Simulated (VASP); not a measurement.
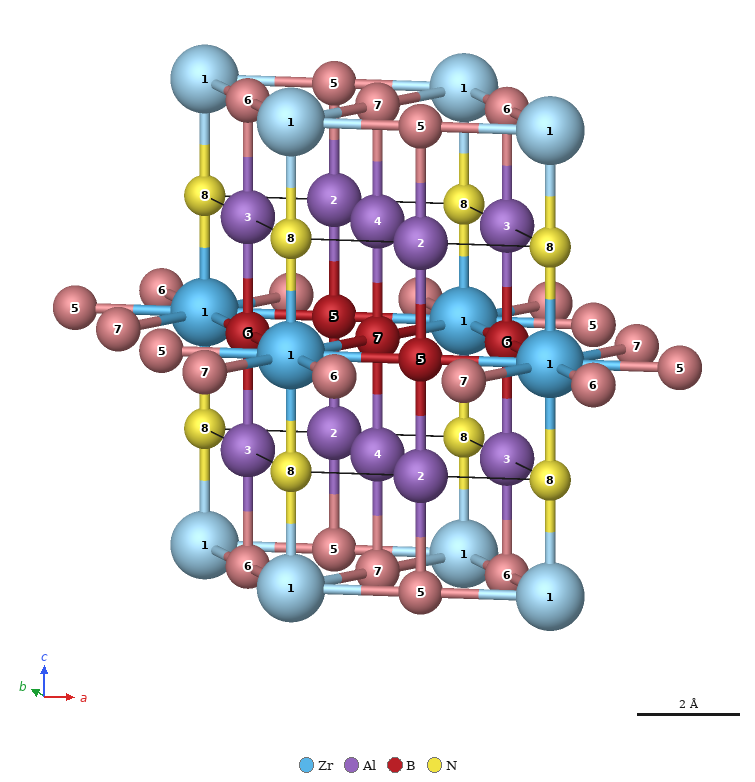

The starting structure (ball-and-stick view of the cell of the calculation, seen slightly off an axis; neighbours outside the cell are drawn fainter; atoms are numbered from 1 in the order of the input).

## ZrAl₃B₃N: geometry relaxation (part 1 of 3)

The run: geometry relaxation of ZrAl₃B₃N (8 atoms in the cell). Method and program: Kohn-Sham DFT of a periodic cell, PBE, VASP PAW PBE potentials, recommended, no spin polarisation (VASP 6.6.1).

The structure was built on a prototype by a generator; it need not be a known phase.

**OSZICAR**
```
N       E                     dE             d eps       ncg     rms          rms(c)
DAV:   1     0.164598155476E+03    0.16460E+03   -0.15708E+04   264   0.141E+03
DAV:   2    -0.304540407249E+02   -0.19505E+03   -0.18789E+03   328   0.298E+02
DAV:   3    -0.471417203334E+02   -0.16688E+02   -0.16350E+02   448   0.716E+01
DAV:   4    -0.476680020597E+02   -0.52628E+00   -0.52521E+00   356   0.124E+01
DAV:   5    -0.476837158910E+02   -0.15714E-01   -0.15713E-01   392   0.193E+00    0.169E+01
RMM:   6    -0.443266348920E+02    0.33571E+01   -0.19986E+01   299   0.183E+01    0.856E+00
RMM:   7    -0.440169949811E+02    0.30964E+00   -0.41907E+00   308   0.106E+01    0.375E+00
RMM:   8    -0.440542235572E+02   -0.37229E-01   -0.98432E-01   339   0.434E+00    0.159E+00
RMM:   9    -0.440320379548E+02    0.22186E-01   -0.25053E-01   309   0.253E+00    0.826E-01
RMM:  10    -0.440340087967E+02   -0.19708E-02   -0.60475E-02   333   0.126E+00    0.241E-01
RMM:  11    -0.440330777818E+02    0.93101E-03   -0.21439E-02   333   0.620E-01    0.154E-01
RMM:  12    -0.440337262157E+02   -0.64843E-03   -0.84137E-03   336   0.434E-01    0.876E-02
RMM:  13    -0.440339467402E+02   -0.22052E-03   -0.31630E-03   278   0.230E-01    0.312E-02
RMM:  14    -0.440340598390E+02   -0.11310E-03   -0.12231E-03   223   0.130E-01    0.296E-02
RMM:  15    -0.440341114078E+02   -0.51569E-04   -0.55046E-04   208   0.105E-01
   1 F= -.44034111E+02 E0= -.44016069E+02  d E =-.440341E+02
       N       E                     dE             d eps       ncg     rms          rms(c)
DAV:   1    -0.475391501094E+02   -0.35051E+01   -0.15340E+02   294   0.987E+01    0.195E+01
RMM:   2    -0.450488134732E+02    0.24903E+01   -0.73919E+00   285   0.208E+01    0.743E+00
RMM:   3    -0.445471630191E+02    0.50165E+00   -0.47886E+00   317   0.128E+01    0.383E+00
RMM:   4    -0.445184612158E+02    0.28702E-01   -0.69458E-01   315   0.579E+00    0.105E+00
RMM:   5    -0.445272959082E+02   -0.88347E-02   -0.42552E-01   326   0.333E+00    0.462E-01
RMM:   6    -0.445352479772E+02   -0.79521E-02   -0.10009E-01   349   0.153E+00    0.461E-01
RMM:   7    -0.445398524301E+02   -0.46045E-02   -0.44602E-02   343   0.874E-01    0.343E-01
RMM:   8    -0.445406069706E+02   -0.75454E-03   -0.20681E-02   336   0.761E-01    0.129E-01
RMM:   9    -0.445413702342E+02   -0.76326E-03   -0.82455E-03   336   0.400E-01    0.763E-02
RMM:  10    -0.445417010899E+02   -0.33086E-03   -0.33328E-03   265   0.228E-01    0.603E-02
RMM:  11    -0.445418437960E+02   -0.14271E-03   -0.18220E-03   237   0.175E-01    0.315E-02
RMM:  12    -0.445419260040E+02   -0.82208E-04   -0.97004E-04   196   0.119E-01
   2 F= -.44541926E+02 E0= -.44537644E+02  d E =-.507815E+00
       N       E                     dE             d eps       ncg     rms          rms(c)
DAV:   1    -0.452710895993E+02   -0.72925E+00   -0.18356E+01   314   0.347E+01    0.717E+00
RMM:   2    -0.449145457551E+02    0.35654E+00   -0.12236E+00   293   0.842E+00    0.268E+00
RMM:   3    -0.448669302919E+02    0.47615E-01   -0.54101E-01   307   0.411E+00    0.881E-01
RMM:   4    -0.448626941136E+02    0.42362E-02   -0.10778E-01   309   0.202E+00    0.514E-01
RMM:   5    -0.448622233974E+02    0.47072E-03   -0.38035E-02   321   0.115E+00    0.146E-01
RMM:   6    -0.448633324148E+02   -0.11090E-02   -0.12295E-02   320   0.494E-01    0.152E-01
RMM:   7    -0.448636364653E+02   -0.30405E-03   -0.36215E-03   258   0.235E-01    0.146E-01
RMM:   8    -0.448638287624E+02   -0.19230E-03   -0.19227E-03   276   0.221E-01    0.608E-02
RMM:   9    -0.448639165800E+02   -0.87818E-04   -0.83319E-04   218   0.152E-01
   3 F= -.44863917E+02 E0= -.44855558E+02  d E =-.829805E+00
       N       E                     dE             d eps       ncg     rms          rms(c)
DAV:   1    -0.450755966316E+02   -0.21177E+00   -0.60895E+00   264   0.185E+01    0.267E+00
RMM:   2    -0.449386055963E+02    0.13699E+00   -0.41340E-01   286   0.430E+00    0.109E+00
RMM:   3    -0.449153857341E+02    0.23220E-01   -0.14542E-01   304   0.226E+00    0.531E-01
RMM:   4    -0.449121482531E+02    0.32375E-02   -0.29225E-02   308   0.994E-01    0.236E-01
RMM:   5    -0.449125719981E+02   -0.42375E-03   -0.16817E-02   320   0.666E-01    0.214E-01
RMM:   6    -0.449124263317E+02    0.14567E-03   -0.54443E-03   309   0.377E-01    0.651E-02
RMM:   7    -0.449126557884E+02   -0.22946E-03   -0.22304E-03   266   0.183E-01    0.252E-02
RMM:   8    -0.449127106798E+02   -0.54891E-04   -0.75461E-04   212   0.109E-01
   4 F= -.44912711E+02 E0= -.44908254E+02  d E =-.487941E-01
       N       E                     dE             d eps       ncg     rms          rms(c)
DAV:   1    -0.449128943555E+02   -0.23857E-03   -0.55063E-03   312   0.550E-01    0.688E-02
RMM:   2    -0.449128215994E+02    0.72756E-04   -0.37556E-04   210   0.127E-01
   5 F= -.44912822E+02 E0= -.44908500E+02  d E =-.489050E-01
       N       E                     dE             d eps       ncg     rms          rms(c)
DAV:   1    -0.449271147982E+02   -0.14220E-01   -0.55218E-01   316   0.618E+00    0.134E+00
RMM:   2    -0.449139174042E+02    0.13197E-01   -0.46579E-02   286   0.164E+00    0.430E-01
RMM:   3    -0.449128359900E+02    0.10814E-02   -0.19782E-02   302   0.814E-01    0.179E-01
RMM:   4    -0.449127436847E+02    0.92305E-04   -0.28704E-03   312   0.333E-01    0.524E-02
RMM:   5    -0.449128466229E+02   -0.10294E-03   -0.16128E-03   290   0.206E-01    0.347E-02
RMM:   6    -0.449128641988E+02   -0.17576E-04   -0.31062E-04   201   0.932E-02
   6 F= -.44912864E+02 E0= -.44908119E+02  d E =-.425994E-04
       N       E                     dE             d eps       ncg     rms          rms(c)
DAV:   1    -0.449194722416E+02   -0.66256E-02   -0.15439E-01   358   0.319E+00    0.732E-01
RMM:   2    -0.449152478709E+02    0.42244E-02   -0.13050E-02   285   0.829E-01    0.237E-01
RMM:   3    -0.449148926737E+02    0.35520E-03   -0.65415E-03   298   0.447E-01    0.941E-02
RMM:   4    -0.449148690047E+02    0.23669E-04   -0.10380E-03   254   0.197E-01    0.270E-02
RMM:   5    -0.449149065256E+02   -0.37521E-04   -0.49711E-04   197   0.109E-01
   7 F= -.44914907E+02 E0= -.44910390E+02  d E =-.208493E-02
```

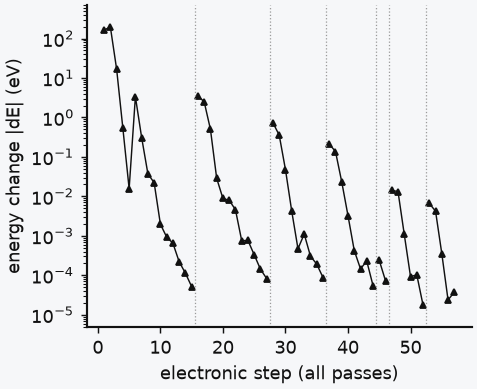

Convergence of the self-consistent field: energy change |dE| against the electronic step. Each stretch between dotted lines is the SCF of one geometry step of a relaxation. The 7 ionic steps take 2 to 15 electronic steps each. The density is held fixed in the first few steps, and dE rises again when its update begins.

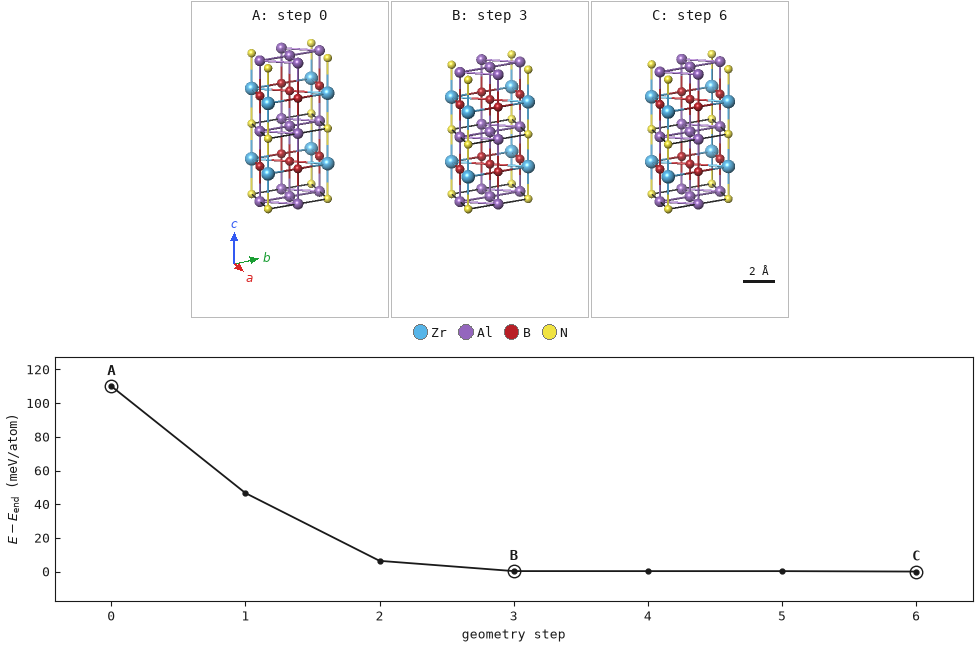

Frames of the relaxation (ball-and-stick view of the cell of the calculation, repeated 1 × 1 × 2, seen slightly off an axis) above the curves, on which the letters mark them (steps are counted from 0).

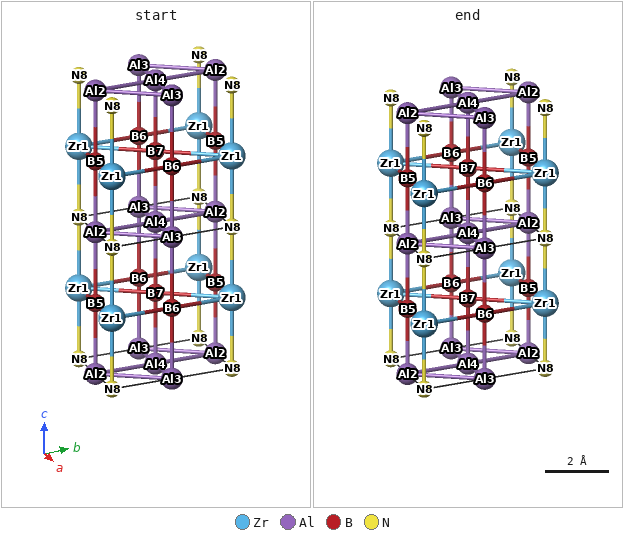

Before (left) and after (right) the relaxation, at one scale (ball-and-stick view of the cell of the calculation, repeated 1 × 1 × 2, seen slightly off an axis). No atom moves by more than 0.005 Å relative to the cell. The drawn cell changes as follows: a = b 5.179 → 5.223 Å (+0.8 %), c 4.642 → 4.274 Å (−7.9 %); the volume changes by −6.4 %. Among the contacts that change: Al2–B5 2.321 → 2.137 Å, Zr1–N8 2.321 → 2.137 Å, Al2–Al3 2.590 → 2.611 Å, Zr1–B5 2.590 → 2.611 Å. The space group stays P6/mmm (No. 191). Over 6 geometry steps the energy falls by 110 meV per atom. All forces vanish by symmetry, so only the cell relaxes. (Atoms are counted from 1 in the order of the input.)

**Parts of OUTCAR**
```
PREC = Normal
   ENCUT = 520
   EDIFF = 1E-4
   ISMEAR = 0
   LREAL = False
   LASPH = True
   NELM = 60
   ISIF = 3
   GGA = PE
   IBRION = 2
   NSW = 24
   EDIFFG = -0.08

 ion  position               nearest neighbor table
   1  0.000  0.000  0.500-   8 2.32   8 2.32   6 2.59   7 2.59   6 2.59   7 2.59   5 2.59   5 2.59
                             3 3.48   3 3.48   4 3.48   3 3.48   3 3.48   4 3.48   4 3.48   4 3.48
   2  0.500  0.000  0.000-   5 2.32   5 2.32   3 2.59   4 2.59   4 2.59   3 2.59   1 3.48   1 3.48
                             1 3.48   1 3.48
   3  0.000  0.500  0.000-   6 2.32   6 2.32   2 2.59   2 2.59   4 2.59   4 2.59   1 3.48   1 3.48
                             1 3.48   1 3.48
   4  0.500  0.500  0.000-   7 2.32   7 2.32   2 2.59   2 2.59   3 2.59   3 2.59   1 3.48   1 3.48
                             1 3.48   1 3.48
   5  0.500  0.000  0.500-   2 2.32   2 2.32   1 2.59   1 2.59
   6  0.000  0.500  0.500-   3 2.32   3 2.32   1 2.59   1 2.59
   7  0.500  0.500  0.500-   4 2.32   4 2.32   1 2.59   1 2.59
   8  0.000  0.000  0.000-   1 2.32   1 2.32

  LATTYP: Found a hexagonal cell.
 ALAT       =     5.1792379800
 C/A-ratio  =     0.8962784058

  Lattice vectors:

 A1 = (   5.1792379800,   0.0000000000,   0.0000000000)
 A2 = (  -2.5896189900,   4.4853516600,   0.0000000000)
 A3 = (   0.0000000000,   0.0000000000,   4.6420391600)

Analysis of symmetry for initial positions (statically):
=====================================================================
 Subroutine PRICEL returns:
 Original cell was already a primitive cell.

 Routine SETGRP: Setting up the symmetry group for a
 hexagonal supercell.

 Subroutine GETGRP returns: Found 24 space group operations
 (whereof 24 operations were pure point group operations)
 out of a pool of 24 trial point group operations.

The static configuration has the point symmetry D_6h.

Analysis of symmetry for dynamics (positions and initial velocities):
=====================================================================
 Subroutine PRICEL returns:
 Original cell was already a primitive cell.

 Routine SETGRP: Setting up the symmetry group for a
 hexagonal supercell.

 Subroutine GETGRP returns: Found 24 space group operations
 (whereof 24 operations were pure point group operations)
 out of a pool of 24 trial point group operations.

The dynamic configuration has the point symmetry D_6h.

 Subroutine INISYM returns: Found 24 space group operations
 (whereof 24 operations are pure point group operations),
 and found     1 'primitive' translations

----------------------------------------------------------------------------------------

                                     Primitive cell

  volume of cell :     107.8378

  direct lattice vectors                    reciprocal lattice vectors
     5.179237980  0.000000000  0.000000000     0.193078596  0.111473980  0.000000000
    -2.589618990  4.485351660  0.000000000     0.000000000  0.222947959  0.000000000
     0.000000000  0.000000000  4.642039160     0.000000000  0.000000000  0.215422569

  length of vectors
     5.179237980  5.179237977  4.642039160     0.222947959  0.222947959  0.215422569

  position of ions in fractional coordinates (direct lattice)
     0.000000000  0.000000000  0.500000000
     0.500000000  0.000000000  0.000000000
     0.000000000  0.500000000  0.000000000
     0.500000000  0.500000000  0.000000000
     0.500000000  0.000000000  0.500000000
     0.000000000  0.500000000  0.500000000
     0.500000000  0.500000000  0.500000000
     0.000000000  0.000000000  0.000000000

  ion indices of the primitive-cell ions
   primitive index   ion index
                 1           1
                 2           2
                 3           3
                 4           4
                 5           5
                 6           6
                 7           7
                 8           8

----------------------------------------------------------------------------------------

 KPOINTS: regular mesh

Automatic generation of k-mesh.
 Grid dimensions read from file:
 generate k-points for:    3    3    3

 Generating k-lattice:

  Cartesian coordinates                     Fractional coordinates (reciprocal lattice)
     0.064359532  0.037157993  0.000000000     0.333333333  0.000000000  0.000000000
     0.000000000  0.074315986  0.000000000     0.000000000  0.333333333  0.000000000
     0.000000000  0.000000000  0.071807523     0.000000000  0.000000000  0.333333333

  Length of vectors
     0.074315986  0.074315986  0.071807523

  Shift w.r.t. Gamma in fractional coordinates (k-lattice)
     0.000000000  0.000000000  0.000000000

 Subroutine IBZKPT returns following result:
 ===========================================

 Found      6 irreducible k-points:

 Following reciprocal coordinates:
            Coordinates               Weight
  0.000000  0.000000  0.000000      1.000000
  0.333333  0.000000  0.000000      6.000000
  0.333333  0.333333  0.000000      2.000000
  0.000000  0.000000  0.333333      2.000000
  0.333333  0.000000  0.333333     12.000000
  0.333333  0.333333  0.333333      4.000000
```

Time and hardware: the PBE cell relaxation behind this (8 atoms in its input) needed 43 s (wall time) on one MPI rank of Intel Xeon Platinum 8488C (Sapphire Rapids). The command was `mpirun -np 1 vasp_std > vasp.out`. The host was shared with other jobs, which can slow a run.
